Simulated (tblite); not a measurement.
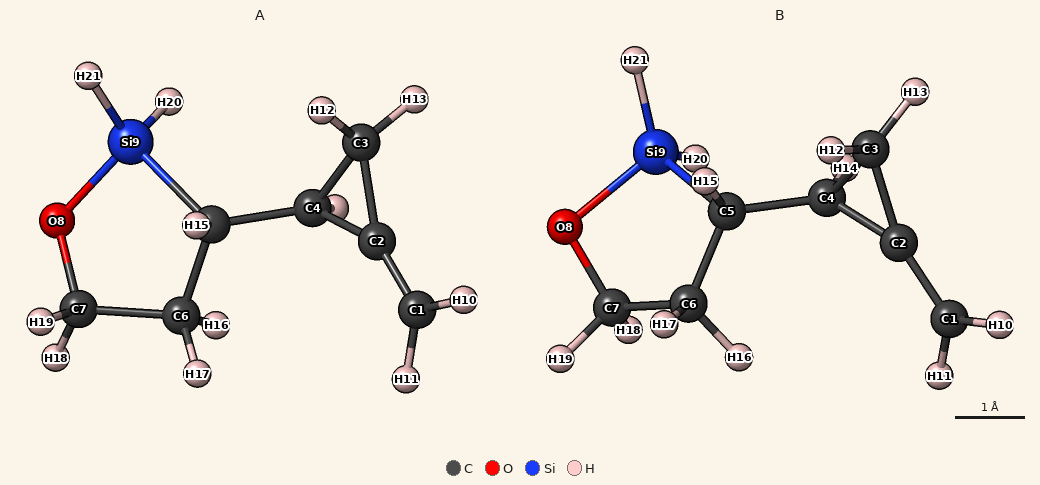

Two geometries of C₇H₁₂OSi, drawn at one scale. One is the start of a relaxation, the other its converged end. The picture is a ball-and-stick view, seen at a tilt.

All numbers below come from tblite 0.8.0, GFN2-xTB geometry optimisation, gas phase. 

Question: Which of the two is the end point?

Answer: Structure A is the relaxed one. The atom that moves furthest after the best rigid fit is H17 (1.46 Å). By element the largest moves are H 1.46 Å, C 0.67 Å, O 0.38 Å, Si 0.33 Å. Near-neighbour distances that change, for instance: O8–Si9 1.737 → 1.634 Å, C5–C6 1.471 → 1.534 Å, C7–H19 1.139 → 1.096 Å, C3–H12 1.124 → 1.081 Å. Among the angles between lasting bonds that change: C7–O8–Si9 99.3° → 114.8°, C3–C4–C5 110.5° → 119.6°, C2–C3–H12 111.0° → 118.5°. Groups turn about C6–C7 by about 70°, C7–O8 by about 70°, O8–Si9 by about 45°. Over 166 geometry steps the energy falls by 121.6 kJ/mol. Cost: 2.6 s on 1 thread of Arm Neoverse N1, on a shared host.
